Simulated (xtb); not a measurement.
**singlet C3H4N+ at 3 levels**

Aim: a comparison of 3 runs (GFN2-xTB, GFN0-xTB, GFN1-xTB) of singlet C3H4N+. 

Program for the calculation: xtb 6.7.1.

6 further runs of the same task are left out: 6 set aside as unsound or not needed.

## 1. The molecule

C3H4N+ has 8 atoms, charge +1, and is taken as a singlet. As SMILES of the parent species, `C=CC=[N]`. Geometry: relaxed at GFN2-xTB. This is one conformer, not always the lowest. That shape belongs to the parent species and isn't relaxed for this state.

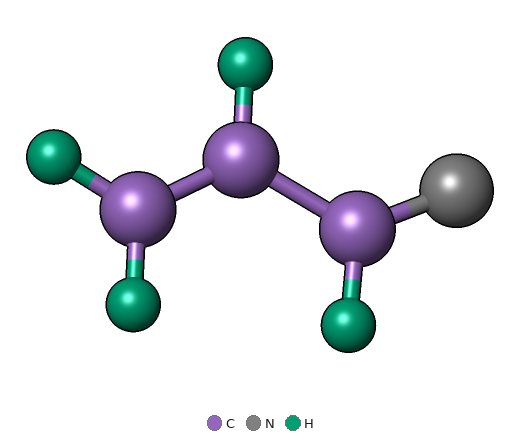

Viewed from a chosen angle; carbon purple, nitrogen grey, hydrogen teal.

## 2. Energy and gradient at GFN2-xTB (run 1)

The input, in.coord:

```
$coord angs
    -0.0151900     1.0733300    -0.5912200  C
     0.5032400     0.0527600     0.0745500  C
    -0.3007300    -1.0890700     0.5347200  C
     0.0900800    -2.0709700     1.1546100  N
    -1.0635800     1.1278900    -0.8379700  H
     0.5963200     1.8970700    -0.9195100  H
     1.5537200    -0.0006800     0.3193300  H
    -1.3638600    -0.9903300     0.2654900  H
$end
```

Launch:

```bash
$ xtb in.coord --json --gfn 2 --grad --chrg 1 > xtb.out 2> xtb.err
```

Log:

```text
* xtb version 6.7.1
[...]
          :  # basis functions                  20          :
[...]
          :  # electrons                        20          :
[...]
          :  Hamiltonian                  GFN2-xTB          :
[...]
          :  net charge                          1          :
          :  unpaired electrons                  0          :
[...]
   *** convergence criteria satisfied after 12 iterations ***
[...]
         ::                     SUMMARY                     ::
         :::::::::::::::::::::::::::::::::::::::::::::::::::::
         :: total energy             -10.726821793746 Eh    ::
         :: gradient norm              0.097398387239 Eh/a0 ::
         :: HOMO-LUMO gap              0.914402848145 eV    ::
         ::.................................................::
         :: SCC energy               -10.926349956000 Eh    ::
         :: -> isotropic ES            0.121850497221 Eh    ::
         :: -> anisotropic ES         -0.016486415616 Eh    ::
         :: -> anisotropic XC          0.032142290373 Eh    ::
         :: -> dispersion             -0.002609749829 Eh    ::
         :: repulsion energy           0.199528162253 Eh    ::
         :: add. restraining           0.000000000000 Eh    ::
         :: total charge               1.000000000231 e     ::
         :::::::::::::::::::::::::::::::::::::::::::::::::::::
[...]
        10        2.0000           -0.6818880             -18.5551 (HOMO)
        11                         -0.6482843             -17.6407 (LUMO)
[...]
          | TOTAL ENERGY              -10.726821793746 Eh   |
          | GRADIENT NORM               0.097398387239 Eh/α |
          | HOMO-LUMO GAP               0.914402848145 eV   |
           -------------------------------------------------
[...]
```

Standard error:

```text
normal termination of xtb
```

Run time: 0.021 s. Hardware: 1 thread of Arm Neoverse V2, shared host.

## 3. Energy and forces at GFN0-xTB (run 2)

The input, .CHRG:

```
1
```

The input, .UHF:

```
0
```

The input, geom.xyz:

```xyz
8

C     -0.015190     1.073330    -0.591220
C      0.503240     0.052760     0.074550
C     -0.300730    -1.089070     0.534720
N      0.090080    -2.070970     1.154610
H     -1.063580     1.127890    -0.837970
H      0.596320     1.897070    -0.919510
H      1.553720    -0.000680     0.319330
H     -1.363860    -0.990330     0.265490
```

Launch:

```bash
$ xtb geom.xyz --gfn 0 --grad > xtb.out
```

Log:

```text
* xtb version 6.7.1
[...]
          :  # basis functions                  24          :
[...]
          :  # electrons                        20          :
[...]
 Zeroth order Hamiltonian       ...        0 min,  0.000 sec ( 19.858%)
[...]
         ::                     SUMMARY                     ::
         :::::::::::::::::::::::::::::::::::::::::::::::::::::
         :: total energy              -9.597011720996 Eh    ::
         :: gradient norm              0.055276416560 Eh/a0 ::
         :: HOMO-LUMO gap              1.157159433034 eV    ::
         ::.................................................::
         :: H0 energy                -11.164472429824 Eh    ::
         :: repulsion energy           0.201696213019 Eh    ::
         :: electrostat energy         1.378366548942 Eh    ::
         :: -> Gsolv                   0.000000000000 Eh    ::
         ::    -> Gsasa                0.000000000000 Eh    ::
         ::    -> Gshift               0.000000000000 Eh    ::
         :: dispersion energy         -0.001238490362 Eh    ::
         :: short-range corr.         -0.011363562771 Eh    ::
         :: add. restraining           0.000000000000 Eh    ::
         :: total charge               1.000000000000 e     ::
         :::::::::::::::::::::::::::::::::::::::::::::::::::::
[...]
        10        2.0000           -0.4445800             -12.0976 (HOMO)
        11                         -0.4020552             -10.9405 (LUMO)
[...]
          | TOTAL ENERGY               -9.597011720996 Eh   |
          | GRADIENT NORM               0.055276416560 Eh/α |
          | HOMO-LUMO GAP               1.157159433034 eV   |
           -------------------------------------------------
[...]
```

Standard error:

```text
normal termination of xtb
```

Run time: 0.017 s. Hardware: 1 thread of Arm Neoverse V2, shared host.

## 4. Energy and gradient at GFN1-xTB (run 3)

The input, input.inp:

```
$chrg 1
$spin 0
$end
```

The input, coord:

```
$coord angs
    -0.0151900     1.0733300    -0.5912200  C
     0.5032400     0.0527600     0.0745500  C
    -0.3007300    -1.0890700     0.5347200  C
     0.0900800    -2.0709700     1.1546100  N
    -1.0635800     1.1278900    -0.8379700  H
     0.5963200     1.8970700    -0.9195100  H
     1.5537200    -0.0006800     0.3193300  H
    -1.3638600    -0.9903300     0.2654900  H
$end
```

Launch:

```bash
$ xtb coord --gfn 1 --grad --input input.inp | tee coord.out
```

Log:

```text
* xtb version 6.7.1
[...]
          :  # basis functions                  24          :
[...]
          :  # electrons                        20          :
[...]
          :  Hamiltonian                  GFN1-xTB          :
[...]
          :  net charge                          1          :
          :  unpaired electrons                  0          :
[...]
   *** convergence criteria satisfied after 11 iterations ***
[...]
         ::                     SUMMARY                     ::
         :::::::::::::::::::::::::::::::::::::::::::::::::::::
         :: total energy             -11.022785302013 Eh    ::
         :: gradient norm              0.052745674695 Eh/a0 ::
         :: HOMO-LUMO gap              1.035019130147 eV    ::
         ::.................................................::
         :: SCC energy               -11.213478942729 Eh    ::
         :: -> electrostatic           0.136510964318 Eh    ::
         :: repulsion energy           0.192781406238 Eh    ::
         :: dispersion energy         -0.002087765521 Eh    ::
         :: halogen bond corr.         0.000000000000 Eh    ::
         :: add. restraining           0.000000000000 Eh    ::
         :: total charge               1.000000000000 e     ::
         :::::::::::::::::::::::::::::::::::::::::::::::::::::
[...]
        10        2.0000           -0.7085437             -19.2805 (HOMO)
        11                         -0.6705075             -18.2454 (LUMO)
[...]
          | TOTAL ENERGY              -11.022785302013 Eh   |
          | GRADIENT NORM               0.052745674695 Eh/α |
          | HOMO-LUMO GAP               1.035019130147 eV   |
           -------------------------------------------------
[...]
```

Standard error:

```text
normal termination of xtb
```

Wall time 0.017 s (1 thread of Arm Neoverse V2, shared host).

## 5. Overview of the runs

```tsv
run	level	energy (Eh)	HOMO energy (eV)	LUMO energy (eV)	HOMO–LUMO gap (eV)	wall time
1	GFN2-xTB	-10.726822	-18.56	-17.64	0.91	0.021 s
2	GFN0-xTB	-9.597012	-12.10	-10.94	1.16	0.017 s
3	GFN1-xTB	-11.022785	-19.28	-18.25	1.04	0.017 s
```

## 6. Outcome

| quantity | value |
| --- | --- |
| run 3: total energy | -11.02279 Eh |
| run 3: HOMO energy | -19.28 eV |
| run 3: LUMO energy | -18.25 eV |
| run 3: HOMO–LUMO gap | 1.04 eV |
| run 3: dispersion energy | -5.48 kJ/mol |
| run 3: largest force on an atom | 1.880 eV/Å |

The HOMO–LUMO gap runs from 0.91 eV (GFN2-xTB) to 1.16 eV (GFN0-xTB). Force-field and semi-empirical energies have zeros of their own, so their totals don't compare. All runs together took 0.055 s, the longest 0.021 s.
